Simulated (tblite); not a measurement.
**C2H5IO: nudged elastic band**

C2H5IO, SMILES COCI, computed with GFN1-xTB, R-SCC (tblite 0.8.0).

The geometry comes from this level: GFN2-xTB.

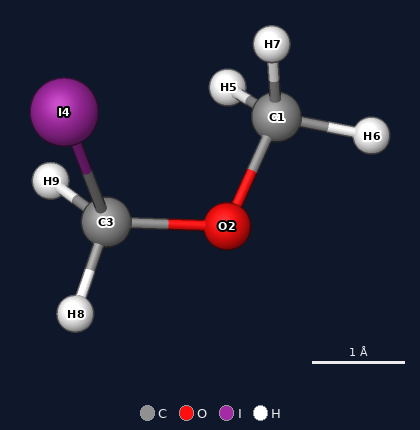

Figure 1. The input geometry (ball-and-stick view, seen at a tilt; atoms are numbered from 1 in the order of the input). Bond lengths as drawn: C–H 1.09 to 1.10 Å, C–I 2.21 Å and C–O 1.36 to 1.41 Å.

**The input (job.py)**
```python
# GFN1-xTB nudged elastic band with ASE
import json
import numpy as np
from ase import Atoms
from tblite.ase import TBLite
from ase.units import kcal, mol as mol_
from ase.units import Debye
from ase.optimize import BFGS
from ase.mep import NEB
from ase.optimize import FIRE

system = Atoms(
    symbols=["C", "O", "C", "I", "H", "H", "H", "H", "H"],
    positions=[
        [0.430890, 0.542250, -0.994150],
        [0.547220, 0.516150, 0.410860],
        [-0.109330, -0.500530, 1.020310],
        [-2.306440, -0.251530, 1.008470],
        [0.774650, -0.399510, -1.435930],
        [1.052920, 1.362610, -1.343060],
        [-0.609110, 0.719330, -1.290950],
        [0.167290, -0.512900, 2.071770],
        [0.051910, -1.475880, 0.552680],
    ],
)
start = system.get_positions()

system.calc = TBLite(method="GFN1-xTB", accuracy=0.1, verbosity=0)
BFGS(system, logfile=None).run(fmax=0.01, steps=300)
end = system.copy()
ids, moving = [7, 2, 1, 0], [0, 4, 5, 6]
end.rotate_dihedral(*ids, 180, indices=moving)
end.calc = TBLite(method="GFN1-xTB", charge=0, accuracy=0.1, verbosity=0)
BFGS(end, logfile=None).run(fmax=0.01, steps=300)
print(f"dihedral: start {system.get_dihedral(*ids):.1f}, end {end.get_dihedral(*ids):.1f} degrees")
images = [system]
span = (end.get_dihedral(*ids) - system.get_dihedral(*ids)) % 360
for n in range(1, 6):
    im = system.copy()
    im.rotate_dihedral(*ids, span * n / 6, indices=moving)
    im.calc = TBLite(method="GFN1-xTB", accuracy=0.1, verbosity=0)
    images.append(im)
images.append(end)
neb = NEB(images, k=0.5, climb=False, method="improvedtangent", remove_rotation_and_translation=True)
opt = FIRE(neb, logfile="-")
done = opt.run(fmax=0.05, steps=200)
e = np.array([im.get_potential_energy() for im in images])
print("converged:", done)
print("image  dihedral   E - E(start)/(kcal/mol)")
for n, im in enumerate(images):
    print(f"{n:4d} {im.get_dihedral(*ids):9.1f} {(e[n] - e[0]) / (kcal / mol_):14.5f}")
print(f"barrier forward {(e.max() - e[0]) / (kcal / mol_):.5f}, backward {(e.max() - e[-1]) / (kcal / mol_):.5f} kcal/mol")
json.dump(dict(energy=system.get_potential_energy(), forces=system.get_forces().tolist(), dipole=system.get_dipole_moment().tolist(), charges=system.get_charges().tolist(),
               symbols=system.get_chemical_symbols(), start=start.tolist(), final=system.positions.tolist(), success=bool(done), scan_energies=e.tolist(), frames=[im.positions.tolist() for im in images]), open("results.json", "w"))
```

Command:
```bash
python job.py
```

**What the program printed**
```
dihedral: start 175.4, end 305.3 degrees
      Step     Time          Energy          fmax
FIRE:    0 18:08:47     -423.123052        1.102018
FIRE:    1 18:08:47     -423.145769        1.004699
FIRE:    2 18:08:47     -423.177417        0.838817
FIRE:    3 18:08:47     -423.211006        0.647918
FIRE:    4 18:08:47     -423.241474        0.472537
FIRE:    5 18:08:47     -423.262363        0.397805
FIRE:    6 18:08:47     -423.276493        0.388022
FIRE:    7 18:08:47     -423.285708        0.318863
FIRE:    8 18:08:47     -423.293965        0.340053
FIRE:    9 18:08:47     -423.299926        0.275652
FIRE:   10 18:08:47     -423.301377        0.318155
FIRE:   11 18:08:47     -423.302233        0.288674
FIRE:   12 18:08:48     -423.303480        0.235597
FIRE:   13 18:08:48     -423.304713        0.176889
FIRE:   14 18:08:48     -423.305984        0.158669
FIRE:   15 18:08:48     -423.307468        0.138654
FIRE:   16 18:08:48     -423.308990        0.121831
FIRE:   17 18:08:48     -423.310210        0.116053
FIRE:   18 18:08:48     -423.311176        0.147657
FIRE:   19 18:08:48     -423.311953        0.132335
FIRE:   20 18:08:48     -423.312303        0.111781
FIRE:   21 18:08:48     -423.312199        0.132429
FIRE:   22 18:08:48     -423.311842        0.074655
FIRE:   23 18:08:48     -423.311101        0.123921
FIRE:   24 18:08:48     -423.311226        0.111384
FIRE:   25 18:08:49     -423.311410        0.089086
FIRE:   26 18:08:49     -423.311587        0.066758
FIRE:   27 18:08:49     -423.311753        0.074099
FIRE:   28 18:08:49     -423.311948        0.074393
FIRE:   29 18:08:49     -423.312182        0.064499
FIRE:   30 18:08:49     -423.312410        0.049505
converged: True
image  dihedral   E - E(start)/(kcal/mol)
   0     175.4        0.00000
   1     191.5        0.85419
   2     212.2        2.78534
   3     240.2        4.03393
   4     269.0        2.64656
   5     290.8        0.74675
   6     305.3       -0.00239
barrier forward 4.03393, backward 4.03632 kcal/mol
```

**The last band as extended XYZ (Å, eV, eV/Å)**
```
9
Properties=species:S:1:pos:R:3 image=0 energy=-423.48734
C     0.4285    0.5462   -0.9990
O     0.5903    0.4747    0.4001
C    -0.1286   -0.5220    1.0385
I    -2.2936   -0.2064    0.9402
H     0.7741   -0.3741   -1.4891
H     1.0218    1.3923   -1.3482
H    -0.6302    0.7059   -1.2482
H     0.1597   -0.5051    2.0885
H     0.0781   -1.5117    0.6173
9
Properties=species:S:1:pos:R:3 image=1 energy=-423.45030
C     0.3996    0.5739   -1.0059
O     0.6464    0.4064    0.3728
C    -0.0943   -0.5440    1.0582
I    -2.2564   -0.3918    0.7487
H     0.4815   -0.3688   -1.5619
H     1.1422    1.2831   -1.3745
H    -0.6075    0.9850   -1.1574
H     0.0907   -0.3755    2.1196
H     0.1976   -1.5683    0.8004
9
Properties=species:S:1:pos:R:3 image=2 energy=-423.36655
C     0.3772    0.6016   -1.0139
O     0.7208    0.2854    0.3162
C    -0.0741   -0.5684    1.0761
I    -2.1992   -0.5884    0.5764
H     0.2105   -0.2887   -1.6328
H     1.2132    1.1761   -1.4169
H    -0.5304    1.2184   -1.0356
H     0.0053   -0.2307    2.1124
H     0.2767   -1.6054    1.0180
9
Properties=species:S:1:pos:R:3 image=3 energy=-423.31241
C     0.3663    0.6230   -1.0126
O     0.8028    0.0759    0.2097
C    -0.0671   -0.5852    1.0812
I    -2.1416   -0.7770    0.4453
H     0.0060   -0.1547   -1.6985
H     1.2372    1.1161   -1.4487
H    -0.4333    1.3603   -0.8675
H    -0.0770   -0.0574    2.0411
H     0.3067   -1.6010    1.2501
9
Properties=species:S:1:pos:R:3 image=4 energy=-423.37257
C     0.3683    0.6375   -0.9917
O     0.8237   -0.1429    0.0917
C    -0.0685   -0.5919    1.0612
I    -2.0967   -0.9976    0.3622
H    -0.1752    0.0080   -1.7084
H     1.2580    1.0472   -1.4730
H    -0.2888    1.4580   -0.6790
H    -0.1513    0.1164    1.8939
H     0.3305   -1.5347    1.4431
9
Properties=species:S:1:pos:R:3 image=5 energy=-423.45496
C     0.3811    0.6540   -0.9580
O     0.8111   -0.2717    0.0170
C    -0.0832   -0.5982    1.0247
I    -2.0372   -1.2640    0.2960
H    -0.3741    0.1907   -1.6073
H     1.2572    0.9211   -1.5502
H    -0.0501    1.5594   -0.5114
H    -0.2592    0.2381    1.7110
H     0.3545   -1.4294    1.5782
9
Properties=species:S:1:pos:R:3 image=6 energy=-423.48744
C     0.4004    0.6816   -0.9248
O     0.7965   -0.3151   -0.0088
C    -0.1147   -0.6066    0.9927
I    -1.9454   -1.5373    0.2327
H    -0.5466    0.3974   -1.4054
H     1.1865    0.7577   -1.6772
H     0.2698    1.6527   -0.4278
H    -0.4094    0.2872    1.5531
H     0.3629   -1.3175    1.6654
```

**Summary**

- outcome: converged
- hardware: 1 thread of Intel Xeon @ 2.50GHz (Skylake/Cascade Lake), 189 GiB of memory available, shared host
- wall time: 5.7 s
- peak memory: 0.095 GiB
